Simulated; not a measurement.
## 1T-PtSe2 under 1T-ZrS2, AB: gap against displacement field D/eps0, fitted and tested on a withheld row

System: 1T-PtSe2 under 1T-ZrS2, AB, 2 Se, 1 Pt, 2 S and 1 Zr in the cell. Cell as run: a = 3.678, b = 3.678, c = 46.987 Å, angles 90.0, 90.0, 120.0°, 6 atoms. From the study “The stack of 1T-PtSe2 under 1T-ZrS2, shifted by a third of the diagonal between two gates”.

Method: plane-wave DFT, PBE-D3(BJ), built-in PAW; response to a displacement field between two gates.

The smaller of the gaps on the path and on the k-mesh, counted as 0 under 0.03 eV.

Computed values, one withheld:

```tsv
displacement field D/eps0 (V/nm)	gap (eV)
0	0.4408
0.54285	0.4716
1.0857	0.5027
2.1714	?
4.3428	0.6906
```

**Question.** What gap should the row at displacement field D/eps0 = 2.1714 V/nm hold? Fit a suitable law to the other rows.

**Law.** A field shifts band edges to first order where they sit on different layers and to second order through mixing, so the gap is fitted as a parabola in the field. In symbols, E_g = c0 + c1 D + c2 D², with gap in eV.

**Fit.** Least squares on 4 rows gives c0 = 0.44077, c1 = 0.05683 and c2 = 1.6054e-4.

```tsv
displacement field D/eps0 (V/nm)	computed	fit	computed − fit
0	0.4408	0.44077	0.00003
0.54285	0.4716	0.47167	-0.00007
1.0857	0.5027	0.50266	0.00004
4.3428	0.6906	0.69060	0.00000
```

The linear term is 0.0568 eV per V/nm and the quadratic one 1.6e-4 eV per (V/nm)².

**Prediction.** At displacement field D/eps0 = 2.1714 V/nm the law predicts 0.56493 eV. The computed value is 0.5654 eV, 0.00047 above the prediction (0.1 % of it). The row lies between fitted rows, so this is an interpolation.

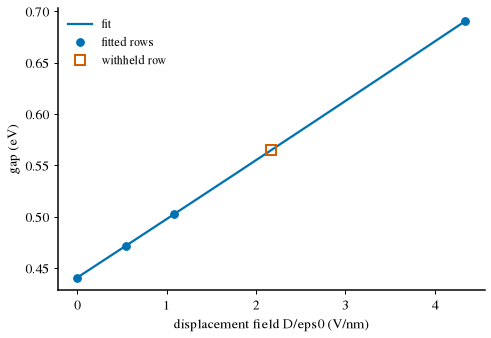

The rows, the fitted law and the withheld row.

Wall times in the study that this comes from, which may hold more runs than are used here (PBE-D3(BJ), ZrPtSe2S2, 6 atoms, k-mesh 24×24×1, cutoff 420 eV), all on 4 threads of Arm Neoverse V2, shared host:

| run | runs | wall time |
| --- | --- | --- |
| SCF, bands and DOS | 3 | 1.7 to 1.8 min each |
| SCF and bands | 2 | 1.8 to 1.9 min each |

[Logs are printed without paths, hosts, clocks, repeated set-up lines and the standing remarks that a program may print on its own settings, such as how far it seeks lower states.]

[Hosts, paths, dates, database ids (printed as entryN), source tags and the programs' standing remarks are cut or masked in the printed files.]

[Maps of the electrostatic potential energy from the program leave out the sawtooth potential of an applied field or a dipole correction, so their vacuum need not be flat; planar profiles and work functions include it.]
